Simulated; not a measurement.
# Al, 108 atoms: molecular dynamics on a GPU

Wanted: a few steps of dynamics of Al in a cell of 108 atoms; the run's time is noted too.

Program: development build. Level of theory: DFT, PBE, PAW, task md. These are calculated values, not measurements.

## Step 1: Starting point

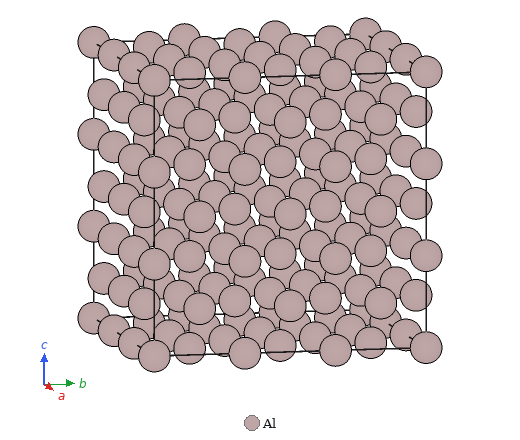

The cell, seen slightly off an axis (aluminium light grey).

It holds 108 Al; a = 12.150 Å, b = 12.150 Å, c = 12.150 Å, α = 90.00°, β = 90.00°, γ = 90.00°; 16.61 Å³ an atom; space group Fm-3m.

## Step 2: The run

File input.yaml:

```yaml
crystal:
  lattice:
    - [12.15, 0, 0]
    - [0, 12.15, 0]
    - [0, 0, 12.15]
  atoms:
    - { symbol: Al, position: [0.0, 0.0, 0.0] }
    - { symbol: Al, position: [0.0, 0.166666667, 0.166666667] }
    - { symbol: Al, position: [0.166666667, 0.0, 0.166666667] }
    - { symbol: Al, position: [0.166666667, 0.166666667, 0.0] }
    - { symbol: Al, position: [0.0, 0.0, 0.333333333] }
    - { symbol: Al, position: [0.0, 0.166666667, 0.5] }
    - { symbol: Al, position: [0.166666667, 0.0, 0.5] }
    - { symbol: Al, position: [0.166666667, 0.166666667, 0.333333333] }
    # [... 96 atom lines left out ...]
    - { symbol: Al, position: [0.666666667, 0.666666667, 0.666666667] }
    - { symbol: Al, position: [0.666666667, 0.833333333, 0.833333333] }
    - { symbol: Al, position: [0.833333333, 0.666666667, 0.833333333] }
    - { symbol: Al, position: [0.833333333, 0.833333333, 0.666666667] }
kpoints:
  mp_grid: { grid: [1, 1, 1] }
hamiltonian:
  xc: pbe
  pseudopotentials: { kind: paw, source: jth }
magnetization:
  spin_polarized: false
scf:
  occupations: { method: fermi_dirac, width: "0.1 eV" }
output:
  forces: true
  stress: false
md:
  ensemble: nvt_langevin
  temperature: 900
  timestep: 2.0
  n_steps: 8
  seed: 7
  initial_velocities: maxwell_boltzmann
```

On the command line:

```
> dft run input.yaml --threads 11 --backend cuda --events-out ev
```

The file ev holds the program's event stream: a line an event, wall_s in seconds from launch. Shown abridged and rounded, without the events on hardware, phases and memory, routine notices, empty fields, tables of k points and occupations, and bookkeeping fields. Long arrays show their count and first entries.

ev, shortened:

```text
{"event":"deck_notice","wall_s":0.019,"data":{"kind":"symmetry_auto_disabled","severity":"warning","detail":"md: disabling space-group detection — thermal motion breaks the input geometry's symmetry, so the full k-mesh is solved, and no spatial operation symmetrises the density"}}
[... left out: 1 deck_notice ...]
{"event":"step_started","wall_s":0.020,"data":{"kind":"md"}}
{"event":"scf_started","wall_s":0.284,"data":{"index":0,"role":"production"}}
[...]
{"event":"density_extrapolation","wall_s":13.778,"data":{"scheme":"transplant","delta_rho_rms_e_ang3":0.02013,"sad_shift_rms_e_ang3":0.00232,"n_densities":0,"n_orbital_sets":0}}
[... left out: 1 scf_started, 1 setup, 9 scf_iter, 1 scf_done ...]
[...]
[... left out: 5 density_extrapolation, 5 scf_started, 5 setup, 45 scf_iter, 5 scf_done, 4 md_step ...]
[...]
{"event":"density_extrapolation","wall_s":43.938,"data":{"scheme":"transplant","delta_rho_rms_e_ang3":0.02047,"sad_shift_rms_e_ang3":0.001959,"n_densities":0,"n_orbital_sets":0}}
{"event":"scf_started","wall_s":43.939,"data":{"index":8,"role":"production"}}
[... left out: 1 setup, 9 scf_iter ...]
[...]
{"event":"nscf","wall_s":48.906,"data":{"n_k":1,"n_bands":270,"n_guard_bands":0,"n_alloc":1,"k_batch":1}}
[...]
{"event":"device_alloc_peak","wall_s":50.673,"data":{"alloc_peak_gib":[3.671128]}}
{"event":"step_finished","wall_s":50.673,"data":{"kind":"md"}}
```

It took 51 s on 1 × NVIDIA GB300 Max-Q with 11 threads of Arm Neoverse V2 (Grace), shared host; peak host memory 1.9 GiB. GPU memory at its peak: 3.7 GiB.

## Step 3: What the events give

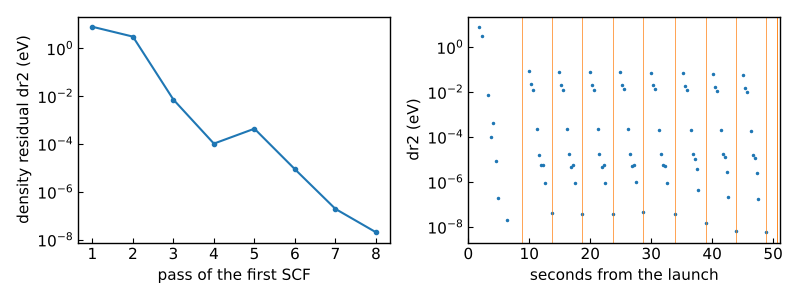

Density residual in the first SCF (left) and of all passes against time (right; orange lines mark finished steps).

The clock, by part of the run:

| stage | seconds | share (%) |
| --- | --- | --- |
| start-up | 0.28 | 1 |
| first SCF | 6.1 | 12 |
| all after it | 44 | 87 |

Steps of the run:

| time (fs) | T (K) | potential (meV/atom) | SCF passes |
| --- | --- | --- | --- |
| 0.0 | 892 | 0.0 | 8 |
| 2.0 | 857 | 0.7 | 9 |
| 4.0 | 859 | 2.7 | 9 |
| 6.0 | 854 | 6.1 | 9 |
| 8.0 | 810 | 10.7 | 9 |
| 10.0 | 776 | 16.4 | 9 |
| 12.0 | 760 | 23.1 | 9 |
| 14.0 | 695 | 30.5 | 9 |
| 16.0 | 634 | 38.4 | 9 |

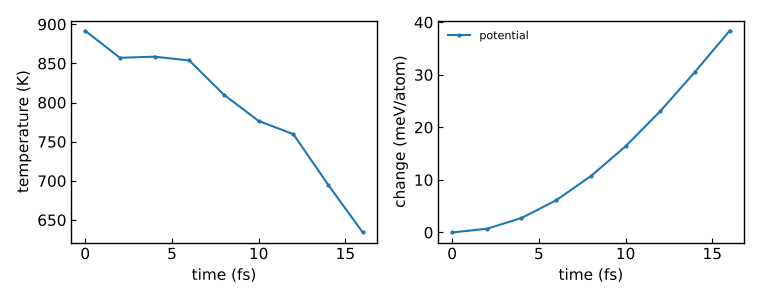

Temperature and energies against time.

## Step 4: Results

```
                      quantity                                                                                  value
time per pass of the first SCF                                                                                 0.77 s
                   free energy                                                     -58040.7626 eV (-537.4145 eV/atom)
          electrons solved for                                                                                    324
             SCF passes in all                                                                                     80
                 largest force                                                                             1.436 eV/Å
                         steps                                                                           8 of 2.00 fs
   temperature, first and last                                                                             892, 634 K
          time a step (median)                                                                                    5 s
                     wall time  51 s (1 × NVIDIA GB300 Max-Q with 11 threads of Arm Neoverse V2 (Grace), shared host)
```

In words: Of the time up to the last event, 87 % went to the work after the first SCF. At 5 s a step, one picosecond costs about 42 min on this hardware. 16 fs are too few for averages. With sampling this coarse (it equals a supercell 12 Å thick at its thinnest) the numbers aren't converged for the crystal.
